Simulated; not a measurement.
Run report: SnH$_{6}$SO$_{3}$, geometry relaxation (part 1 of 2)

SnH$_{6}$SO$_{3}$, computed with RKS B3LYP-D4/def2-SVP.

The run did not end well. The input holds or restrains some coordinates. It belongs to a series of runs on one base structure; here: pulled along the bonds that form and break, towards end B.

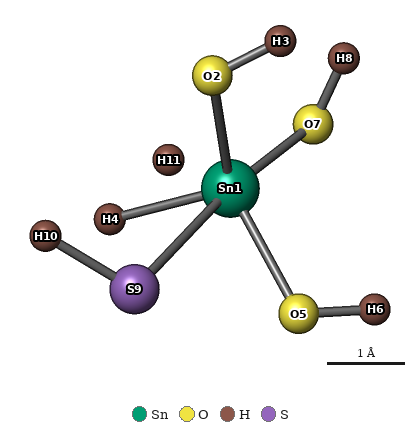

**Figure 1.** The structure as given in the input (ball-and-stick view, seen at a tilt; atoms are numbered from 1 in the order of the input). Sticks mark near contacts.

## The input
```yaml
crystal:
  periodic: [false, false, false]
  atoms:
    - { symbol: Sn, position_ang: [0.0, 0.0, 0.0] }
    - { symbol: O, position_ang: [0.0, 0.0, 2.31] }
    - { symbol: H, position_ang: [-0.9095, -0.2814, 2.6471] }
    - { symbol: H, position_ang: [1.6408, 0.0, -0.5794] }
    - { symbol: O, position_ang: [-0.9232, 1.5994, -0.6527] }
    - { symbol: H, position_ang: [-1.881, 1.3686, -0.8751] }
    - { symbol: O, position_ang: [-0.9232, -1.5994, -0.6527] }
    - { symbol: H, position_ang: [-1.3778, -2.065, 0.1197] }
    - { symbol: S, position_ang: [1.0272, 2.3887, 0.864] }
    - { symbol: H, position_ang: [2.1236, 2.1505, 1.7012] }
    - { symbol: H, position_ang: [0.5262, 1.2238, 2.0831] }
basis:
  gaussian: { orbitals: def2-SVP }
hamiltonian:
  xc: b3lyp
  dispersion: d4
relax:
  f_tol: 0.15
  max_steps: 25
  restrain:
    - { distance: [0, 8], at: 2.44, k: 30.0 }
    - { distance: [10, 1], at: 1.01, k: 30.0 }
    - { distance: [0, 1], at: 3.16, k: 30.0 }
    - { distance: [10, 8], at: 2.6, k: 30.0 }
output:
  orbitals: {}
```

Run as:
```bash
dft run input.yaml --threads 4 --pin off --max-ram 5120MiB --backend cpu --events-out ev --progress --plain --runs-dir out
```

## Output
```
The last accepted step is kept in [file] (removed where the run ends without a failure and the disk answers)
Engine: dft, aarch64-unknown-linux-gnu
Functional definition: B3LYP
  parameter a0 = 0.2
  parameter ax = 0.72
  parameter ac = 0.81
  exchange = (1 - a0 - ax)*slater_x + ax*b88_x + a0*exact_x
  correlation = (1 - ac)*vwn_rpa_c + ac*lyp_c
1293 factors; integrals over basis functions are off by at most 3.5e-4 eV
mean field evaluation 1: about -22884.9776 eV, gradient 8.6e1 eV
mean field evaluation 2: about -22843.1396 eV, gradient 1.7e2 eV
mean field evaluation 4: about -22898.2614 eV, gradient 1.2e1 eV
mean field evaluation 8: about -22898.5112 eV, gradient 2.1e-1 eV
mean field evaluation 16: about -22898.5113 eV, gradient 3.6e-5 eV
mean field -22898.51130336 eV, -841.5047692300 hartree, gradient 3.6e-5 eV, S^2 0.000000; 0 other end points of the search recorded, 0 dependent functions left out
the calculation of the forces begins
reference -22898.51157624 eV, -841.5047792582 hartree; 34, 34 occupied and 82, 82 virtual orbitals, 1293 factors
relax step   1: F+E_penalty+E_count = -22898.92773021 eV  Δ(F+E_penalty+E_count) = +0.000e0 eV  max|allowed force component| = 3.144e0 eV/Å  E_restraint = 24.54320672 eV  max|allowed force component, restraints' pulls added| = 2.549e1 eV/Å  Δτ_max = 0.0000 Å  (27 SCF iters, accepted)
  distance Sn 0 - S 8 = 2.7400 Å
  distance H 10 - O 1 = 1.3513 Å
  distance Sn 0 - O 1 = 2.3100 Å
  distance H 10 - S 8 = 1.7590 Å
these checks for a lower state are left out or cut short: starts, cluster_reference, orbital_swaps, neighbouring_geometries, increment
1293 factors; integrals over basis functions are off by at most 5.6e-4 eV
mean field -22898.25043594 eV, -841.4951825292 hartree, gradient 1.1e-5 eV, S^2 0.000000; 0 other end points of the search recorded, 0 dependent functions left out
[... from here on the field's lines of each further geometry are left out, up to the last ...]
relax step   2: F+E_penalty+E_count = -22898.65854662 eV  Δ(F+E_penalty+E_count) = +2.692e-1 eV  max|allowed force component| = 2.814e0 eV/Å  E_restraint = 10.52356356 eV  max|allowed force component, restraints' pulls added| = 1.689e1 eV/Å  Δτ_max = 0.1949 Å  (39 SCF iters, accepted)
relax step   3: F+E_penalty+E_count = -22898.87007971 eV  Δ(F+E_penalty+E_count) = -2.115e-1 eV  max|allowed force component| = 2.404e0 eV/Å  E_restraint = 3.28696730 eV  max|allowed force component, restraints' pulls added| = 8.762e0 eV/Å  Δτ_max = 0.1948 Å  (39 SCF iters, accepted)
relax step   4: F+E_penalty+E_count = -22899.45375343 eV  Δ(F+E_penalty+E_count) = -5.837e-1 eV  max|allowed force component| = 1.960e0 eV/Å  E_restraint = 0.26360319 eV  max|allowed force component, restraints' pulls added| = 3.682e0 eV/Å  Δτ_max = 0.1943 Å  (32 SCF iters, accepted)
relax step   5: F+E_penalty+E_count = -22900.09789491 eV  Δ(F+E_penalty+E_count) = -6.441e-1 eV  max|allowed force component| = 1.374e0 eV/Å  E_restraint = 0.03393539 eV  max|allowed force component, restraints' pulls added| = 1.058e0 eV/Å  Δτ_max = 0.1948 Å  (33 SCF iters, accepted)
relax step   6: F+E_penalty+E_count = -22900.49024251 eV  Δ(F+E_penalty+E_count) = -3.923e-1 eV  max|allowed force component| = 2.127e0 eV/Å  E_restraint = 0.01470867 eV  max|allowed force component, restraints' pulls added| = 2.551e0 eV/Å  Δτ_max = 0.1911 Å  (33 SCF iters, accepted)
relax step   7: F+E_penalty+E_count = -22900.77889272 eV  Δ(F+E_penalty+E_count) = -2.887e-1 eV  max|allowed force component| = 1.038e0 eV/Å  E_restraint = 0.00619558 eV  max|allowed force component, restraints' pulls added| = 5.934e-1 eV/Å  Δτ_max = 0.1950 Å  (30 SCF iters, accepted)
relax step   8: F+E_penalty+E_count = -22900.95309580 eV  Δ(F+E_penalty+E_count) = -1.742e-1 eV  max|allowed force component| = 7.202e-1 eV/Å  E_restraint = 0.01079970 eV  max|allowed force component, restraints' pulls added| = 5.359e-1 eV/Å  Δτ_max = 0.1953 Å  (30 SCF iters, accepted)
relax step   9: F+E_penalty+E_count = -22901.07915581 eV  Δ(F+E_penalty+E_count) = -1.261e-1 eV  max|allowed force component| = 7.180e-1 eV/Å  E_restraint = 0.00969759 eV  max|allowed force component, restraints' pulls added| = 6.377e-1 eV/Å  Δτ_max = 0.2000 Å  (31 SCF iters, accepted)
relax step  10: F+E_penalty+E_count = -22901.16522577 eV  Δ(F+E_penalty+E_count) = -8.607e-2 eV  max|allowed force component| = 9.367e-1 eV/Å  E_restraint = 0.00479453 eV  max|allowed force component, restraints' pulls added| = 6.417e-1 eV/Å  Δτ_max = 0.1904 Å  (31 SCF iters, accepted)
relax step  11: F+E_penalty+E_count = -22901.25183205 eV  Δ(F+E_penalty+E_count) = -8.661e-2 eV  max|allowed force component| = 7.988e-1 eV/Å  E_restraint = 0.00775528 eV  max|allowed force component, restraints' pulls added| = 7.240e-1 eV/Å  Δτ_max = 0.1998 Å  (30 SCF iters, accepted)
relax step  12: F+E_penalty+E_count = -22901.30913187 eV  Δ(F+E_penalty+E_count) = -5.730e-2 eV  max|allowed force component| = 1.276e0 eV/Å  E_restraint = 0.01270052 eV  max|allowed force component, restraints' pulls added| = 5.683e-1 eV/Å  Δτ_max = 0.1909 Å  (31 SCF iters, accepted)
relax step  13: F+E_penalty+E_count = -22901.36841329 eV  Δ(F+E_penalty+E_count) = -5.928e-2 eV  max|allowed force component| = 1.002e0 eV/Å  E_restraint = 0.01345248 eV  max|allowed force component, restraints' pulls added| = 3.852e-1 eV/Å  Δτ_max = 0.2000 Å  (30 SCF iters, accepted)
relax step  14: F+E_penalty+E_count = -22901.41270362 eV  Δ(F+E_penalty+E_count) = -4.429e-2 eV  max|allowed force component| = 7.064e-1 eV/Å  E_restraint = 0.01018052 eV  max|allowed force component, restraints' pulls added| = 5.972e-1 eV/Å  Δτ_max = 0.1939 Å  (29 SCF iters, accepted)
relax step  15: F+E_penalty+E_count = -22901.45924551 eV  Δ(F+E_penalty+E_count) = -4.654e-2 eV  max|allowed force component| = 6.304e-1 eV/Å  E_restraint = 0.00934580 eV  max|allowed force component, restraints' pulls added| = 3.655e-1 eV/Å  Δτ_max = 0.1994 Å  (29 SCF iters, accepted)
relax step  16: F+E_penalty+E_count = -22901.47796796 eV  Δ(F+E_penalty+E_count) = -1.872e-2 eV  max|allowed force component| = 9.255e-1 eV/Å  E_restraint = 0.01072357 eV  max|allowed force component, restraints' pulls added| = 1.054e0 eV/Å  Δτ_max = 0.1953 Å  (30 SCF iters, accepted)
relax step  17: F+E_penalty+E_count = -22901.51677542 eV  Δ(F+E_penalty+E_count) = -3.881e-2 eV  max|allowed force component| = 6.400e-1 eV/Å  E_restraint = 0.00854115 eV  max|allowed force component, restraints' pulls added| = 2.076e-1 eV/Å  Δτ_max = 0.2000 Å  (29 SCF iters, accepted)
relax step  18: F+E_penalty+E_count = -22901.52235621 eV  Δ(F+E_penalty+E_count) = -5.581e-3 eV  max|allowed force component| = 8.701e-1 eV/Å  E_restraint = 0.00631035 eV  max|allowed force component, restraints' pulls added| = 8.119e-1 eV/Å  Δτ_max = 0.1929 Å  (30 SCF iters, accepted)
relax step  19: F+E_penalty+E_count = -22901.53693114 eV  Δ(F+E_penalty+E_count) = -1.457e-2 eV  max|allowed force component| = 1.230e0 eV/Å  E_restraint = 0.00674269 eV  max|allowed force component, restraints' pulls added| = 1.124e0 eV/Å  Δτ_max = 0.1924 Å  (29 SCF iters, accepted)
relax step  20: F+E_penalty+E_count = -22901.58145639 eV  Δ(F+E_penalty+E_count) = -4.453e-2 eV  max|allowed force component| = 6.335e-1 eV/Å  E_restraint = 0.00782350 eV  max|allowed force component, restraints' pulls added| = 3.882e-1 eV/Å  Δτ_max = 0.1999 Å  (30 SCF iters, accepted)
relax step  21: F+E_penalty+E_count = -22901.61205502 eV  Δ(F+E_penalty+E_count) = -3.060e-2 eV  max|allowed force component| = 6.184e-1 eV/Å  E_restraint = 0.00797324 eV  max|allowed force component, restraints' pulls added| = 3.274e-1 eV/Å  Δτ_max = 0.2000 Å  (31 SCF iters, accepted)
relax step  22: F+E_penalty+E_count = -22901.62247719 eV  Δ(F+E_penalty+E_count) = -1.042e-2 eV  max|allowed force component| = 9.404e-1 eV/Å  E_restraint = 0.00795449 eV  max|allowed force component, restraints' pulls added| = 7.025e-1 eV/Å  Δτ_max = 0.1965 Å  (31 SCF iters, accepted)
relax step  23: F+E_penalty+E_count = -22901.63339101 eV  Δ(F+E_penalty+E_count) = -1.091e-2 eV  max|allowed force component| = 7.038e-1 eV/Å  E_restraint = 0.00781878 eV  max|allowed force component, restraints' pulls added| = 4.806e-1 eV/Å  Δτ_max = 0.0810 Å  (31 SCF iters, accepted)
the calculation of the forces begins
reference -22901.21028212 eV, -841.6039548701 hartree; 34, 34 occupied and 82, 82 virtual orbitals, 1293 factors
relax step  24: F+E_penalty+E_count = -22901.62915744 eV  Δ(F+E_penalty+E_count) = +4.234e-3 eV  max|allowed force component| = 5.806e-1 eV/Å  E_restraint = 0.00732888 eV  max|allowed force component, restraints' pulls added| = 1.828e-1 eV/Å  Δτ_max = 0.1850 Å  (31 SCF iters, rejected (line search))
  distance Sn 0 - S 8 = 2.4406 Å
  distance H 10 - O 1 = 0.9885 Å
  distance Sn 0 - O 1 = 3.1554 Å
  distance H 10 - S 8 = 2.6018 Å
these checks for a lower state are left out or cut short: starts, cluster_reference, orbital_swaps, neighbouring_geometries, increment
1293 factors; integrals over basis functions are off by at most 9.0e-4 eV
mean field -22901.22690771 eV, -841.6045658492 hartree, gradient 1.1e-5 eV, S^2 0.000000; 0 other end points of the search recorded, 0 dependent functions left out
the calculation of the forces begins
reference -22901.22717220 eV, -841.6045755691 hartree; 34, 34 occupied and 82, 82 virtual orbitals, 1293 factors
relax step  25: F+E_penalty+E_count = -22901.64544732 eV  Δ(F+E_penalty+E_count) = -1.206e-2 eV  max|allowed force component| = 5.687e-1 eV/Å  E_restraint = 0.00791473 eV  max|allowed force component, restraints' pulls added| = 1.885e-1 eV/Å  Δτ_max = 0.0924 Å  (31 SCF iters, accepted)
```

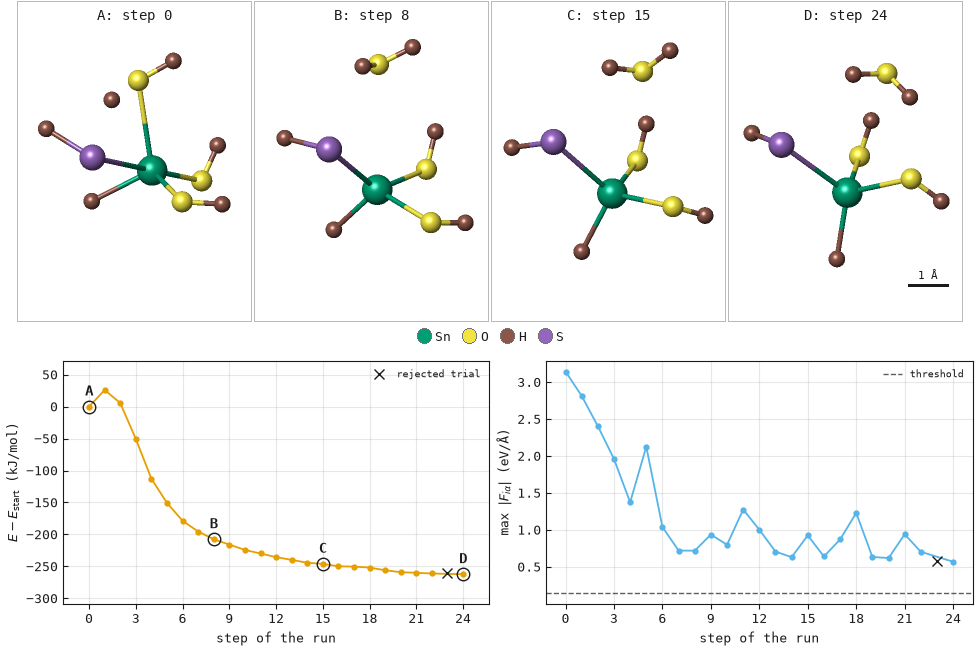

**Figure 2.** Frames of the restrained relaxation (ball-and-stick view, seen at a tilt) above the curves, on which the letters mark them (the first geometry is step 0 here and step 1 in the log).

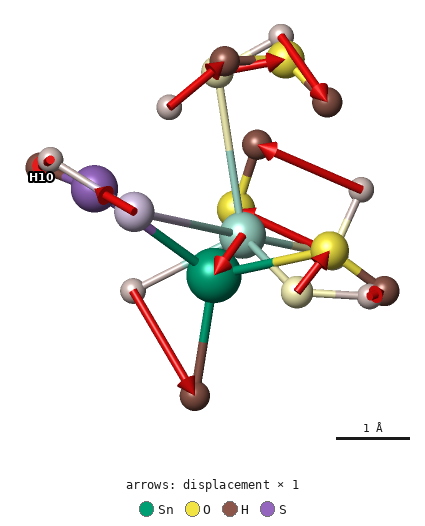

**Figure 3.** Start (faint) and end (solid) with the displacements as red arrows, at true length (ball-and-stick view, seen at a tilt). The two geometries are laid on each other by the best rigid fit. The relaxation stopped without meeting its thresholds, so the last structure isn't shown to be converged. H4 moves most after the best rigid fit: 1.74 Å. Largest moves by element: H 1.74 Å, O 1.48 Å, S 0.86 Å, Sn 0.77 Å. Among the contacts that change: Sn1–O2 2.310 → 3.156 Å, O2–H11 1.351 → 0.988 Å, Sn1–S9 2.740 → 2.441 Å, Sn1–O5 1.959 → 2.013 Å. New bonds form: O2–H11 (1.35 → 0.99 Å). Bonds break: Sn1–O2 (2.31 → 3.16 Å). Among the angles that change: O7–Sn1–S9 173.5° → 110.9°, H4–Sn1–S9 75.6° → 117.8°, O5–Sn1–S9 64.5° → 97.9°. After 24 geometry steps the energy has fallen by 262.2 kJ/mol. The largest force component goes from 3.1 to 0.57 eV/Å. The line search rejected the trial step at point 23 (counted from 0) and went back. (Atoms are counted from 1 in the order of the input.)

```
  distance Sn 0 - S 8 = 2.4408 Å
  distance H 10 - O 1 = 0.9878 Å
  distance Sn 0 - O 1 = 3.1559 Å
  distance H 10 - S 8 = 2.6042 Å
```

Cost: the B3LYP-D4/def2-SVP relaxation behind this (11 atoms in its input) lasted 46 s of wall time on 4 threads of Arm Neoverse V2, with a peak memory of 0.31 GiB. The host was shared, so the time is rough. The program was a development build.
